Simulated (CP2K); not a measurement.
# SeO (Selenium monoxide): a chain of runs

We compute a series of 8 runs (U-revPBE/TZVP-MOLOPT-PBE-GTH, revPBE/TZVP-MOLOPT-PBE-GTH) of OSe. The setting varied is the cutoff. 

The calculation is run with CP2K 2026.2.

8 further runs of the same task are left out: 4 that didn't finish, 4 set aside as unsound or not needed.

## Step 1: The molecule

SeO has 2 atoms, charge 0, and is taken as a triplet. SMILES: `O=[Se]`. Geometry: a GFN2-xTB relaxation, a rough one for these elements and not checked as a minimum.

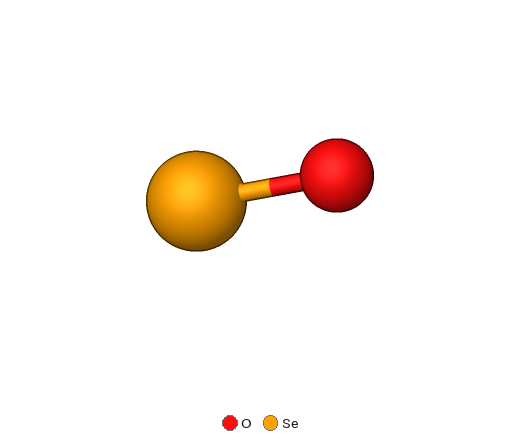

The structure, seen from a chosen angle (oxygen red, selenium orange).

## Step 2: Energy and gradient at U-revPBE/TZVP-MOLOPT-PBE-GTH (core potential) (run 1)

Input file molecule.inp:

```
&GLOBAL
 PROJECT_NAME molecule
 RUN_TYPE ENERGY_FORCE
 PRINT_LEVEL MEDIUM
&END

&FORCE_EVAL
 METHOD QUICKSTEP
 &DFT
  BASIS_SET_FILE_NAME BASIS_MOLOPT_UZH
  POTENTIAL_FILE_NAME POTENTIAL_UZH
  CHARGE 0
  MULTIPLICITY 3
  UNRESTRICTED_KOHN_SHAM T
  ! Quickstep
  &QS
   METHOD GPW
   EPS_DEFAULT 1.0E-10
  &END
  ! real-space grids
  &MGRID
   CUTOFF 350
   REL_CUTOFF 50
   NGRIDS 4
  &END
  &POISSON
   PERIODIC NONE
   POISSON_SOLVER MULTIPOLE
  &END
  ! SCF settings
  &SCF
   SCF_GUESS ATOMIC
   EPS_SCF 1.0E-06
   MAX_SCF 30
   &OT ON
    MINIMIZER DIIS
    PRECONDITIONER FULL_ALL
   &END
   &OUTER_SCF
    EPS_SCF 1.0E-06
    MAX_SCF 10
   &END
  &END
  ! exchange and correlation
  &XC
   &XC_FUNCTIONAL
    &PBE
     PARAMETRIZATION REVPBE
    &END
   &END
  &END
  &PRINT
   &MOMENTS
    PERIODIC F
    REFERENCE COM
    MAX_MOMENT 1
   &END
   &MO_CUBES
    NLUMO 3
    NHOMO -1
    WRITE_CUBE F
   &END
   &HIRSHFELD OFF
   &END
  &END
 &END
 &SUBSYS
  &CELL
   ABC [angstrom] 7 7 8.6
   PERIODIC NONE
  &END
  &COORD
   UNIT bohr
   O      0.0000000     0.0000000     0.0000000
   Se     0.0000000     0.0000000     3.0315175
  &END
  &TOPOLOGY
   &CENTER_COORDINATES
   &END
  &END
  &KIND O
   BASIS_SET TZVP-MOLOPT-PBE-GTH-q6
   POTENTIAL GTH-PBE-q6
  &END
  &KIND Se
   BASIS_SET TZVP-MOLOPT-PBE-GTH-q6
   POTENTIAL GTH-PBE-q6
  &END
 &END
 ! extra output
 &PRINT
  &FORCES ON
  &END
 &END
&END
```

Started as:

```
$ OMP_NUM_THREADS=2 cp2k.psmp molecule.inp > molecule.out
```

Log:

```text
CP2K| version string:                                       CP2K version 2026.2
[...]
 GLOBAL| Method name                                                        CP2K
[...]
 GLOBAL| Run type                                                   ENERGY_FORCE
[...]
 DFT| Spin unrestricted (spin-polarized) Kohn-Sham calculation               UKS
 DFT| Multiplicity                                                             3
[...]
 DFT| Charge                                                                   0
[...]
 FUNCTIONAL| PBE:
 QS| Method:                                                                 GPW
[...]
 QS| Density cutoff [a.u.]:                                                175.0
[...]
 QS| Relative density cutoff [a.u.]:                                        25.0
[...]
                             - Atoms:                                          2
[...]
                             - Spherical basis functions:                     34
[...]
 Number of electrons:                                                          7
[...]
     1 OT DIIS     0.15E+00    0.3     0.12757653       -24.2817075734 -2.43E+01
[...]
    24 OT DIIS     0.15E+00    0.3     0.00000077       -25.3986057640 -1.55E-10
  *** SCF run converged in    24 steps ***
[...]
  Overlap energy of the core charge distribution:               0.00000100809626
  Self energy of the core charge distribution:                -61.43707961283393
  Core Hamiltonian energy:                                     16.25952731302437
  Hartree energy:                                              25.30669815239044
  Exchange-correlation energy:                                 -5.52775262465533
  Total energy:                                               -25.39860576397819
[...]
                     Mulliken Population Analysis
 #  Atom  Element  Kind  Atomic population (alpha,beta) Net charge  Spin moment
       1     O        1         3.516811     2.814370    -0.331181     0.702442
       2     Se       2         3.483189     2.185630     0.331181     1.297558
 # Total charge and spin        7.000000     5.000000    -0.000000     2.000000
[...]
  Dipole moment [Debye]
    X= -0.1912219E-05 Y=  0.3655307E-05 Z=  0.1956630E+01  Total=      1.9566301
[...]
 WARNING : did not converge in ot_eigensolver
 number of iterations          299  exceeded maximum
 current gradient / target gradient   2.3731691769340897E-005  /    1.0000000000000001E-005
[...]
 HOMO - LUMO gap [eV] :    4.592364
[...]
 ENERGY| Total FORCE_EVAL ( QS ) energy [hartree]            -25.398605764038145
 FORCES| Atomic forces [hartree/bohr]
 FORCES|   Atom     x               y               z               |f|
 FORCES|      1 -4.19651429E-07  2.49001080E-07 -6.29428990E-02   6.29428990E-02
 FORCES|      2  4.21851371E-07 -2.44679021E-07  6.63137115E-02   6.63137115E-02
 FORCES| Sum     2.19994229E-09  4.32205932E-09  3.37081253E-03
 FORCES| Total atomic force                                       3.37081253E-03
[...]
```

Wall time 11 s (2 threads of AMD EPYC 9R45 (Zen 5), shared host); peak memory 0.5 GiB.

## Step 3: The singlet: energy and gradient at revPBE/TZVP-MOLOPT-PBE-GTH (core potential) (run 2)

Input file run.inp:

```
&FORCE_EVAL
 METHOD QUICKSTEP
 &DFT
  BASIS_SET_FILE_NAME BASIS_MOLOPT_UZH
  POTENTIAL_FILE_NAME POTENTIAL_UZH
  &QS
   METHOD GPW
   EPS_DEFAULT 1.0E-10
  &END QS
  &MGRID
   CUTOFF 350
   REL_CUTOFF 50
   NGRIDS 4
  &END MGRID
  &POISSON
   PERIODIC NONE
   POISSON_SOLVER MULTIPOLE
  &END POISSON
  &SCF
   SCF_GUESS ATOMIC
   EPS_SCF 1.0E-06
   MAX_SCF 100
   ADDED_MOS 10
   &DIAGONALIZATION
    ALGORITHM STANDARD
   &END DIAGONALIZATION
   &MIXING
    METHOD DIRECT_P_MIXING
    ALPHA 0.4
   &END MIXING
  &END SCF
  &XC
   &XC_FUNCTIONAL
    &PBE
     PARAMETRIZATION REVPBE
    &END PBE
   &END XC_FUNCTIONAL
  &END XC
  &PRINT
   &MOMENTS
    PERIODIC F
    REFERENCE COM
    MAX_MOMENT 1
   &END MOMENTS
   &MO ON
    ENERGIES T
    OCCUPATION_NUMBERS T
    NDIGITS 6
    &EACH
     QS_SCF 0
    &END EACH
    ADD_LAST NUMERIC
   &END MO
   &HIRSHFELD OFF
   &END HIRSHFELD
  &END PRINT
 &END DFT
 &SUBSYS
  &CELL
   ABC 7 7 8.6
   PERIODIC NONE
  &END CELL
  &COORD
   UNIT bohr
   O      0.0000000     0.0000000     0.0000000
   Se     0.0000000     0.0000000     3.0315175
  &END COORD
  &TOPOLOGY
   &CENTER_COORDINATES
   &END CENTER_COORDINATES
  &END TOPOLOGY
  &KIND O
   BASIS_SET TZVP-MOLOPT-PBE-GTH-q6
   POTENTIAL GTH-PBE-q6
  &END KIND
  &KIND Se
   BASIS_SET TZVP-MOLOPT-PBE-GTH-q6
   POTENTIAL GTH-PBE-q6
  &END KIND
 &END SUBSYS
 &PRINT
  &FORCES ON
  &END FORCES
 &END PRINT
&END FORCE_EVAL

&GLOBAL
 PROJECT_NAME run
 RUN_TYPE ENERGY_FORCE
 PRINT_LEVEL MEDIUM
&END GLOBAL
```

Started as:

```
$ OMP_NUM_THREADS=2 cp2k.psmp run.inp > run.out
```

Log:

```text
CP2K| version string:                                       CP2K version 2026.2
 CP2K| Input file name                                                   run.inp

[... 201 lines left out ...]
  Decoupling Energy:                                               0.0000320295
[... 25 lines left out ...]
  Decoupling Energy:                                               0.0008380268
[... 25 lines left out ...]
  Decoupling Energy:                                               0.0000137910
[... 25 lines left out ...]
  Decoupling Energy:                                               0.0008375793
[... 25 lines left out ...]
  Decoupling Energy:                                               0.0000138406
[... 25 lines left out ...]
  Decoupling Energy:                                               0.0008374384
[... 25 lines left out ...]
  Decoupling Energy:                                               0.0000138730
[... 25 lines left out ...]
  Decoupling Energy:                                               0.0008373755
[... 9 lines left out ...]
  Overlap energy of the core charge distribution:               0.00000100809626
  Self energy of the core charge distribution:                -61.43707961283393
  Core Hamiltonian energy:                                     16.90013587119536
  Hartree energy:                                              24.85421213410565
  Exchange-correlation energy:                                 -5.59844544719772

  Total energy:                                               -25.28117604663438

 *******************************************************************************
 *   ___                                                                       *
 *  /   \                                                                      *
 * [ABORT]                                                                     *
 *  \___/     SCF run NOT converged. To continue the calculation regardless,   *
 *    |             please set the keyword IGNORE_CONVERGENCE_FAILURE.         *
 *  O/|                                                                        *
 * /| |                                                                        *
 * / \                                                            qs_scf.F:702 *
 *******************************************************************************

 ===== Routine Calling Stack =====

            4 scf_env_do_scf
            3 qs_energies
            2 qs_forces
            1 CP2K
```

Wall time 17 s (2 threads of AMD EPYC 9R45 (Zen 5), shared host); peak memory 0.42 GiB.

The run stopped without converging.

Runs 3 to 6 aren't shown in full; the table further down has their settings and results.

## Step 4: Energy and gradient at U-revPBE/TZVP-MOLOPT-PBE-GTH (core potential) (run 7)

Input file calc.inp:

```
&GLOBAL
 PROJECT calc
 RUN_TYPE ENERGY_FORCE
 PRINT_LEVEL MEDIUM
&END GLOBAL
&FORCE_EVAL
 METHOD QS
 &DFT
  BASIS_SET_FILE_NAME BASIS_MOLOPT_UZH
  POTENTIAL_FILE_NAME POTENTIAL_UZH
  CHARGE 0
  MULTIPLICITY 3
  LSD T
  &QS
   METHOD GPW
   EPS_DEFAULT 1.0E-10
  &END QS
  &MGRID
   CUTOFF 800
   REL_CUTOFF 50
   NGRIDS 4
  &END MGRID
  &POISSON
   PERIODIC NONE
   POISSON_SOLVER MULTIPOLE
  &END POISSON
  &SCF
   SCF_GUESS ATOMIC
   EPS_SCF 1.0E-06
   MAX_SCF 30
   &OT ON
    MINIMIZER DIIS
    PRECONDITIONER FULL_ALL
   &END OT
   &OUTER_SCF
    EPS_SCF 1.0E-06
    MAX_SCF 10
   &END OUTER_SCF
  &END SCF
  &XC
   &XC_FUNCTIONAL
    &PBE
     PARAMETRIZATION REVPBE
    &END PBE
   &END XC_FUNCTIONAL
  &END XC
  &PRINT
   &MOMENTS
    PERIODIC F
    REFERENCE COM
    MAX_MOMENT 1
   &END MOMENTS
   &MO_CUBES
    NLUMO 3
    NHOMO -1
    WRITE_CUBE F
   &END MO_CUBES
   &HIRSHFELD OFF
   &END HIRSHFELD
  &END PRINT
 &END DFT
 &SUBSYS
  &CELL
   ABC [angstrom] 7 7 8.6
   PERIODIC NONE
  &END CELL
  &COORD
   UNIT bohr
   O      0.0000000     0.0000000     0.0000000
   Se     0.0000000     0.0000000     3.0315175
  &END COORD
  &TOPOLOGY
   &CENTER_COORDINATES
   &END CENTER_COORDINATES
  &END TOPOLOGY
  &KIND O
   BASIS_SET TZVP-MOLOPT-PBE-GTH-q6
   POTENTIAL GTH-PBE-q6
  &END KIND
  &KIND Se
   BASIS_SET TZVP-MOLOPT-PBE-GTH-q6
   POTENTIAL GTH-PBE-q6
  &END KIND
 &END SUBSYS
 &PRINT
  &FORCES ON
  &END FORCES
 &END PRINT
&END FORCE_EVAL
```

Started as:

```
$ OMP_NUM_THREADS=2 cp2k.psmp calc.inp > calc.out
```

Log:

```text
CP2K| version string:                                       CP2K version 2026.2
[...]
 GLOBAL| Method name                                                        CP2K
[...]
 GLOBAL| Run type                                                   ENERGY_FORCE
[...]
 DFT| Spin unrestricted (spin-polarized) Kohn-Sham calculation               UKS
 DFT| Multiplicity                                                             3
[...]
 DFT| Charge                                                                   0
[...]
 FUNCTIONAL| PBE:
 QS| Method:                                                                 GPW
[...]
 QS| Density cutoff [a.u.]:                                                400.0
[...]
 QS| Relative density cutoff [a.u.]:                                        25.0
[...]
                             - Atoms:                                          2
[...]
                             - Spherical basis functions:                     34
[...]
 Number of electrons:                                                          7
[...]
     1 OT DIIS     0.15E+00    1.3     0.12758157       -24.2816426955 -2.43E+01
[...]
    24 OT DIIS     0.15E+00    1.3     0.00000074       -25.3985877452 -1.47E-10
  *** SCF run converged in    24 steps ***
[...]
  Overlap energy of the core charge distribution:               0.00000100809626
  Self energy of the core charge distribution:                -61.43707961283393
  Core Hamiltonian energy:                                     16.25998359508072
  Hartree energy:                                              25.30633286704029
  Exchange-correlation energy:                                 -5.52782560255104
  Total energy:                                               -25.39858774516770
[...]
                     Mulliken Population Analysis
 #  Atom  Element  Kind  Atomic population (alpha,beta) Net charge  Spin moment
       1     O        1         3.516831     2.814160    -0.330991     0.702671
       2     Se       2         3.483169     2.185840     0.330991     1.297329
 # Total charge and spin        7.000000     5.000000     0.000000     2.000000
[...]
  Dipole moment [Debye]
    X= -0.1836078E-05 Y=  0.2745836E-05 Z=  0.1955665E+01  Total=      1.9556646
[...]
 WARNING : did not converge in ot_eigensolver
 number of iterations          299  exceeded maximum
 current gradient / target gradient   6.3544706543604249E-005  /    1.0000000000000001E-005
[...]
 WARNING : did not converge in ot_eigensolver
 number of iterations          299  exceeded maximum
 current gradient / target gradient   3.6547986550774011E-005  /    1.0000000000000001E-005
[...]
 HOMO - LUMO gap [eV] :    4.592081
[...]
 ENERGY| Total FORCE_EVAL ( QS ) energy [hartree]            -25.398587745224269
 FORCES| Atomic forces [hartree/bohr]
 FORCES|   Atom     x               y               z               |f|
 FORCES|      1 -4.12046520E-07  2.25060760E-07 -6.63360150E-02   6.63360150E-02
 FORCES|      2  4.10894470E-07 -2.22636081E-07  6.62799756E-02   6.62799756E-02
 FORCES| Sum    -1.15205022E-09  2.42467905E-09 -5.60394555E-05
 FORCES| Total atomic force                                       5.60394556E-05
[...]
```

Run time: 38 s. Hardware: 2 threads of AMD EPYC 9R45 (Zen 5), shared host; peak memory 1.2 GiB.

## Step 5: The singlet: energy and gradient at revPBE/TZVP-MOLOPT-PBE-GTH (core potential) (run 8)

Input file calc.inp:

```
&FORCE_EVAL
    METHOD QS
    &DFT
        BASIS_SET_FILE_NAME BASIS_MOLOPT_UZH
        POTENTIAL_FILE_NAME POTENTIAL_UZH
        &QS
            METHOD GPW
            EPS_DEFAULT 1.0E-10
        &END
        &MGRID
            CUTOFF 800
            REL_CUTOFF 50
            NGRIDS 4
        &END
        &POISSON
            PERIODIC NONE
            POISSON_SOLVER MULTIPOLE
        &END
        &SCF
            SCF_GUESS ATOMIC
            EPS_SCF 1.0E-06
            MAX_SCF 100
            ADDED_MOS 10
            &DIAGONALIZATION
                ALGORITHM STANDARD
            &END
            &MIXING
                METHOD DIRECT_P_MIXING
                ALPHA 0.4
            &END
        &END
        &XC
            &XC_FUNCTIONAL
                &PBE
                    PARAMETRIZATION REVPBE
                &END
            &END
        &END
        &PRINT
            &MOMENTS
                PERIODIC F
                REFERENCE COM
                MAX_MOMENT 1
            &END
            &MO ON
                ENERGIES T
                OCCUPATION_NUMBERS T
                NDIGITS 6
                &EACH
                    QS_SCF 0
                &END
                ADD_LAST NUMERIC
            &END
            &HIRSHFELD OFF
            &END
        &END
    &END
    &SUBSYS
        &CELL
            ABC 7 7 8.6
            PERIODIC NONE
        &END
        &COORD
            UNIT bohr
            O      0.0000000     0.0000000     0.0000000
            Se     0.0000000     0.0000000     3.0315175
        &END
        &TOPOLOGY
            &CENTER_COORDINATES
            &END
        &END
        &KIND O
            BASIS_SET TZVP-MOLOPT-PBE-GTH-q6
            POTENTIAL GTH-PBE-q6
        &END
        &KIND Se
            BASIS_SET TZVP-MOLOPT-PBE-GTH-q6
            POTENTIAL GTH-PBE-q6
        &END
    &END
    &PRINT
        &FORCES ON
        &END
    &END
&END
&GLOBAL
    PROJECT calc
    RUN_TYPE ENERGY_FORCE
    PRINT_LEVEL MEDIUM
&END
```

Started as:

```
$ OMP_NUM_THREADS=2 cp2k.psmp -i calc.inp -o calc.out
```

Log:

```text
CP2K| version string:                                       CP2K version 2026.2
 CP2K| Input file name                                                  calc.inp

[... 201 lines left out ...]
  Decoupling Energy:                                               0.0000319706
[... 25 lines left out ...]
  Decoupling Energy:                                               0.0008372860
[... 25 lines left out ...]
  Decoupling Energy:                                               0.0000137759
[... 25 lines left out ...]
  Decoupling Energy:                                               0.0008372740
[... 25 lines left out ...]
  Decoupling Energy:                                               0.0000137386
[... 25 lines left out ...]
  Decoupling Energy:                                               0.0008374391
[... 25 lines left out ...]
  Decoupling Energy:                                               0.0000137427
[... 25 lines left out ...]
  Decoupling Energy:                                               0.0008375085
[... 9 lines left out ...]
  Overlap energy of the core charge distribution:               0.00000100809626
  Self energy of the core charge distribution:                -61.43707961283393
  Core Hamiltonian energy:                                     16.90104871808087
  Hartree energy:                                              24.85351209994410
  Exchange-correlation energy:                                 -5.59855952820010

  Total energy:                                               -25.28107731491280

 *******************************************************************************
 *   ___                                                                       *
 *  /   \                                                                      *
 * [ABORT]                                                                     *
 *  \___/     SCF run NOT converged. To continue the calculation regardless,   *
 *    |             please set the keyword IGNORE_CONVERGENCE_FAILURE.         *
 *  O/|                                                                        *
 * /| |                                                                        *
 * / \                                                            qs_scf.F:702 *
 *******************************************************************************

 ===== Routine Calling Stack =====

            4 scf_env_do_scf
            3 qs_energies
            2 qs_forces
            1 CP2K
```

Wall time 74 s (2 threads of AMD EPYC 9R45 (Zen 5), shared host); peak memory 0.99 GiB.

No converged result was reached.

## Step 6: All runs side by side

```csv
run,level,cutoff,iteration cap,partner,energy (Eh),wall time
1,U-revPBE/TZVP-MOLOPT-PBE-GTH (core potential),350,30,base,-25.398606,11 s
2,revPBE/TZVP-MOLOPT-PBE-GTH (core potential),350,100,other spin,not converged,17 s
3,U-revPBE/TZVP-MOLOPT-PBE-GTH (core potential),450,30,base,-25.398671,14 s
4,revPBE/TZVP-MOLOPT-PBE-GTH (core potential),450,100,other spin,not converged,23 s
5,U-revPBE/TZVP-MOLOPT-PBE-GTH (core potential),600,30,base,-25.398641,28 s
6,revPBE/TZVP-MOLOPT-PBE-GTH (core potential),600,100,other spin,not converged,57 s
7,U-revPBE/TZVP-MOLOPT-PBE-GTH (core potential),800,30,base,-25.398588,38 s
8,revPBE/TZVP-MOLOPT-PBE-GTH (core potential),800,100,other spin,not converged,74 s
```

Convergence of the total energy of triplet SeO with the cutoff, against the last point:

```csv
cutoff,from the last (mEh),wall time
350 Ry,-0.018,11 s
450 Ry,-0.083,14 s
600 Ry,-0.053,28 s
800 Ry,+0.000,38 s
```

Convergence of the dipole moment of triplet SeO with the cutoff, against the last point:

```csv
cutoff,from the last (D),wall time
350 Ry,+0.0010,11 s
450 Ry,+0.0003,14 s
600 Ry,+0.0000,28 s
800 Ry,+0.0000,38 s
```

## Step 7: Outcome

```
                                                               quantity         value
                      run 7, U-revPBE/TZVP-MOLOPT-PBE-GTH: total energy  -25.39859 Eh
                     run 7, U-revPBE/TZVP-MOLOPT-PBE-GTH: dipole moment        1.96 D
run 7, U-revPBE/TZVP-MOLOPT-PBE-GTH: HOMO energy (highest over α and β)      -5.81 eV
 run 7, U-revPBE/TZVP-MOLOPT-PBE-GTH: LUMO energy (lowest over α and β)      -4.19 eV
                              run 7, U-revPBE/TZVP-MOLOPT-PBE-GTH: ⟨S²⟩         2.005
          run 7, U-revPBE/TZVP-MOLOPT-PBE-GTH: largest force on an atom    3.411 eV/Å
```

What this shows: Over the runs the total energy spans 0.002 eV. All runs together took 4.3 min, the longest 74 s. 4 of the 8 runs did not end normally.
